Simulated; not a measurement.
## Single-point calculation of Rb2Sb

Rb2Sb (Pn-3m, 6 atoms in the cell), computed with DFT PBE, scalar-relativistic, plane waves, PAW, no spin polarisation.

The structure was made by swapping elements on the sites of another compound; it need not be a known phase. It belongs to a series of runs on one base structure; here: cuprite type (Pn-3m, No. 224); cell x1. Figures and captions count atoms from 1; the log counts them from 0 in places.

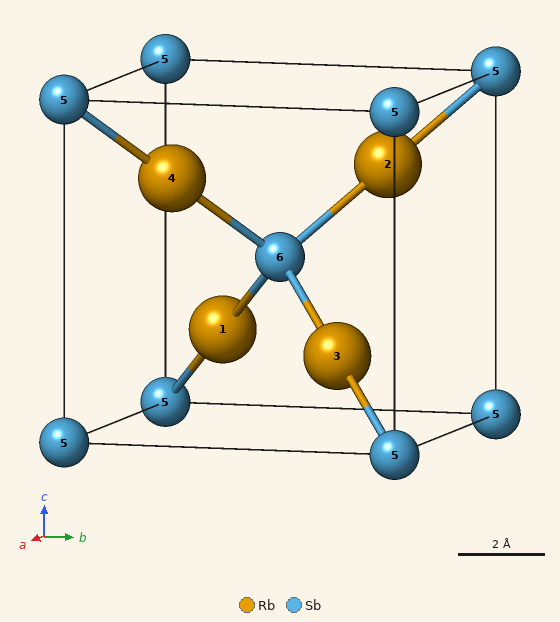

**Figure 1.** The input geometry (ball-and-stick view of the cell of the calculation, seen slightly off an axis; atoms are numbered from 1 in the order of the input). Near neighbours in the crystal (not all of them lie inside the picture): Rb has 2 Sb at 3.48 Å; Sb has 4 Rb at 3.48 Å.

**Input**
```yaml
crystal:
  lattice:
    - [8.0482074985, 0.0, 0.0]
    - [0.0, 8.0482074985, 0.0]
    - [0.0, 0.0, 8.0482074985]
  atoms:
    - { symbol: Rb, position: [0.25, 0.25, 0.25] }
    - { symbol: Rb, position: [0.25, 0.75, 0.75] }
    - { symbol: Rb, position: [0.75, 0.75, 0.25] }
    - { symbol: Rb, position: [0.75, 0.25, 0.75] }
    - { symbol: Sb, position: [1.0, 0.0, 0.0] }
    - { symbol: Sb, position: [0.5, 0.5, 0.5] }
basis:
  ecutwfc: 420
kpoints:
  mp_grid: { grid: [4, 4, 4] }
hamiltonian:
  xc: pbe
scf:
  occupations: { method: gaussian, width: 0.1 }
output:
  forces: true
  stress: true
  eigenvalues: true
```

Launch command:
```bash
dft run input.yaml --threads 1 --pin off --max-ram 2560MiB --backend cpu --events-out ev --progress --plain --runs-dir out
```

**Log**
```
Engine: dft, x86_64-unknown-linux-gnu
Pseudopotentials: kind: paw
Pseudopotential: Rb, paw, valence charge 9, recommended cutoff 420 eV (normal), Rb.paw
Pseudopotential: Sb, paw, valence charge 15, recommended cutoff 420 eV (normal), Sb.paw
Functional definition: PBE
  parameter kappa = 0.804
  parameter beta = 0.06672455060314922
  exchange = pbe_x(kappa = kappa, mu = beta*pi^2/3)
  correlation = pbe_c(beta = beta)
Crystal: 6 atoms, lattice volume = 521.312 Å³
Basis set: ecut = 420 eV, 10131 PW (Γ), exchange–correlation on 108×108×108 points (8 copies of the dense FFT grid, shifted against one another)
Bands: 40, of which v1, the nominal top of the filled ones, is band 33 counted from 1 (32 counted from 0)
Symmetry: 48 space group operations
Space group: Pn-3m (ITA 224), of the structure as read, at distance tolerance 8.0e-5 Å
k-points: 10 of 64
Non-local potential: Rb, projectors of the file, l = 0: 3, l = 1: 2, l = 2: 2
Non-local potential: Sb, projectors of the file, l = 0: 2, l = 1: 2, l = 2: 2, l = 3: 2
PAW form: soft (Blöchl's): semilocal exchange-correlation on the pseudo side does not see the compensation charge
PAW one-centre angular grid: Rb, 110 points (default); XC on 64 Gauss nodes
PAW one-centre angular grid: Sb, 590 points (default); XC on 64 Gauss nodes
Initial density: superposition of atomic densities (neutral atoms: chi_scale 0, normalization atom), corrected by the library's trained network
Initial wavefunctions: pseudopotential atomic-orbital guess
Functional: x = pbe(κ = 0.804, μ = 0.2195149727645171), c = pbe(β = 0.06672455060314922)
SCF iter   1: F=—  HF=-26038.019686 eV  |F-HF|=—  |Δ(HF+E_count)|=         —  Δρ=1.33e-3  dr2=2.81e-2  ethr=1.77e-3  ⟨swp⟩=10.0  Hψ=1774  notcnv=0
preconditioner: auto → LDOS  [metal: Δε(μ)=0.016 eV  Ē_g=10.468 eV  σ=0.100 eV  W_gap=0.09  n_scr=80 (ndim 8)  ℏωp=10.0 eV  f_vac=0.378  D(μ)=19.59/eV (n_scr^D=170)  β→1.0]
SCF iter   2: F=—  HF=-26038.019095 eV  |F-HF|=—  |Δ(HF+E_count)|=   5.91e-4  Δρ=6.41e-4  dr2=8.36e-3  ethr=4.26e-5  ⟨swp⟩=2.4  Hψ=723  notcnv=0  defer=16
SCF iter   3: F=—  HF=-26038.018477 eV  |F-HF|=—  |Δ(HF+E_count)|=   6.19e-4  Δρ=3.98e-4  dr2=2.19e-3  ethr=1.27e-5  ⟨swp⟩=2.1  Hψ=466  notcnv=0  defer=16
SCF iter   4: F=—  HF=-26038.018305 eV  |F-HF|=—  |Δ(HF+E_count)|=   1.72e-4  Δρ=2.38e-4  dr2=3.30e-4  ethr=3.31e-6  ⟨swp⟩=2.0  Hψ=680  notcnv=0  defer=16
SCF iter   5: F=—  HF=-26038.018335 eV  |F-HF|=—  |Δ(HF+E_count)|=   3.08e-5  Δρ=8.91e-5  dr2=8.52e-5  ethr=5.00e-7  ⟨swp⟩=2.0  Hψ=678  notcnv=0  defer=16
SCF iter   6: F=—  HF=-26038.018634 eV  |F-HF|=—  |Δ(HF+E_count)|=   2.99e-4  Δρ=2.51e-5  dr2=5.81e-6  ethr=1.29e-7  ⟨swp⟩=3.0  Hψ=689  notcnv=0  defer=16
SCF iter   7: F=—  HF=-26038.018642 eV  |F-HF|=—  |Δ(HF+E_count)|=   7.17e-6  Δρ=5.21e-6  dr2=1.98e-7  ethr=8.80e-9  ⟨swp⟩=2.1  Hψ=551  notcnv=0  defer=16
SCF iter   8: F=-26038.018642 eV  HF=-26038.018642 eV  |F-HF|=1.37e-8  |Δ(HF+E_count)|=   3.50e-7  Δρ=1.12e-6  dr2=1.04e-8  ethr=1.52e-10  ⟨swp⟩=12.5  Hψ=2123  notcnv=0
SCF 1 converged in 8 iterations: F = -26038.018642 eV  dr2 = 1.04e-8
  greatest PAW one-centre occupation: 0.995 electrons in one spin orbital (limit 2), on the Sb atom at site 5 (counted from 0), in its partial waves of l = 2
SCF converged after 8 iterations
Free energy (F): -26038.018642 eV
Harris-Foulkes:  -26038.018642 eV  (|F-HF|=1.37e-8)
Internal energy: -26037.921926 eV  (E = F + TS)
E sigma→0 (E₀):  -26037.970284 eV
Entropy (-TS):   -0.096716 eV (-16.119 meV/atom)
Fermi energy:    1.044916 eV
--- Per-component energies (eV) ---
  E_band       = -1019.694891
  E_kinetic    = 1180.768188
  E_local      = -8327.412105  (includes V_loc(G=0)·N_el)
  E_nonlocal   = 1417.531856
  E_hartree    = 3291.319071
  E_xc         = -795.406118
  E_vxc        = -734.959748  (∫ρ·V_xc dr)
  E_paw        = -19623.395875  (= ΣΔE_a)
  E_vpaw       = -1138.260704  (= ΣTr[D̂ρ^β])
  E_aug_tail   = -0.000007  (compensation charges beyond the density's cutoff)
  E_ewald      = -3181.326936
  E_smearing   = -0.096716  (= −TS)
  E_closure    = -0.000000  (closes the sum)
  Σ components = -26038.018642   (vs F -26038.018642, Δ=0.00e0)
--- Forces (eV/Å), atoms counted from 1 ---
  atom   1  Rb    -0.00000000     0.00000000    -0.00000000
  atom   2  Rb    -0.00000000     0.00000000    -0.00000000
  atom   3  Rb    -0.00000000     0.00000000     0.00000000
  atom   4  Rb    -0.00000000     0.00000000     0.00000000
  atom   5  Sb     0.00000000    -0.00000000     0.00000000
  atom   6  Sb     0.00000000     0.00000000     0.00000000
  max |Σ_I F_I| component: 3.61e-20 eV/Å
--- Stress (GPa, compression-positive) ---
        0.004401      -0.000000       0.000000
       -0.000000       0.004401       0.000000
        0.000000       0.000000       0.004401
  P = ⅓ Tr σ = 0.0044 GPa (0.044 kbar)
--- Band table (eV; the first three rows and the last of 10) ---
  k-point 0: bands = ["-26.7036", "-26.7036", "-26.7036", "-26.7018", "-26.4006", "-26.4006", "-26.4006", "-26.3975", "-26.3975", "-26.3975", "-26.3961", "-26.3961", "-26.3961", "-26.3961", "-10.8782", "-10.8782", "-10.8638", "-10.8638", "-10.8638", "-10.8592", "-10.8592", "-10.8592", "-10.7999", "-10.6996", "-10.6996", "-10.6996", "-6.4732", "-6.1526", "0.4356", "0.4356", "0.4356", "1.2101", "1.2101", "1.2101", "1.5764", "3.4414", "3.4414", "4.0535", "4.0535", "4.1332"]
  k-point 1: bands = ["-26.7036", "-26.7036", "-26.7033", "-26.7021", "-26.4006", "-26.4006", "-26.4001", "-26.3980", "-26.3975", "-26.3975", "-26.3961", "-26.3961", "-26.3961", "-26.3961", "-10.8761", "-10.8754", "-10.8659", "-10.8633", "-10.8633", "-10.8620", "-10.8596", "-10.8596", "-10.7859", "-10.7149", "-10.6998", "-10.6998", "-6.4266", "-6.2000", "0.4733", "0.5170", "0.5170", "0.9041", "1.1005", "1.1005", "1.9976", "3.2270", "3.4993", "3.9116", "4.2190", "4.2472"]
  k-point 2: bands = ["-26.7036", "-26.7036", "-26.7027", "-26.7027", "-26.4006", "-26.4006", "-26.3990", "-26.3990", "-26.3975", "-26.3975", "-26.3961", "-26.3961", "-26.3961", "-26.3961", "-10.8710", "-10.8710", "-10.8688", "-10.8688", "-10.8627", "-10.8627", "-10.8601", "-10.8601", "-10.7510", "-10.7510", "-10.7000", "-10.7000", "-6.3137", "-6.3137", "0.6168", "0.6168", "0.6468", "0.6468", "0.9435", "0.9435", "2.6259", "2.6259", "3.6695", "3.6695", "4.4236", "4.4236"]
  k-point 9: bands = ["-26.7038", "-26.7038", "-26.7038", "-26.7013", "-26.4006", "-26.4006", "-26.4006", "-26.3975", "-26.3975", "-26.3975", "-26.3961", "-26.3961", "-26.3961", "-26.3961", "-10.8783", "-10.8783", "-10.8783", "-10.8589", "-10.8589", "-10.8582", "-10.8582", "-10.8582", "-10.8016", "-10.6991", "-10.6991", "-10.6991", "-6.4594", "-6.1588", "0.4604", "0.4604", "0.4604", "0.9297", "0.9297", "0.9297", "3.2692", "3.2692", "3.2692", "4.0203", "4.0203", "4.0203"]
```

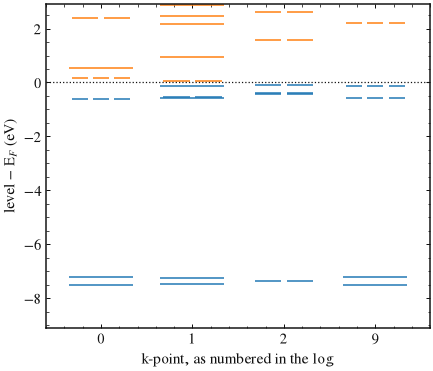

**Figure 2.** Kohn–Sham levels near the Fermi level (dotted) at the few k-points that the log prints; levels within 0.02 eV of each other stand side by side. The system is metallic on the full mesh.

**Summary**

| quantity | value |
| --- | --- |
| outcome | converged |
| space group (tolerance 0.01 Å) | Pn-3m (224) |
| electrons treated | 66 |
| free energy | −26038.0186 eV |
| Fermi energy | 1.045 eV |
| gap on the k-point mesh | none (metallic) |
| pressure | 0.00 GPa |
| largest force (length of the vector) | under 0.001 eV/Å |
| hardware | 1 thread of Intel Xeon (Sapphire Rapids), 192 GiB of memory available, shared host |
| wall time | 24 s |
| peak memory | 0.67 GiB |
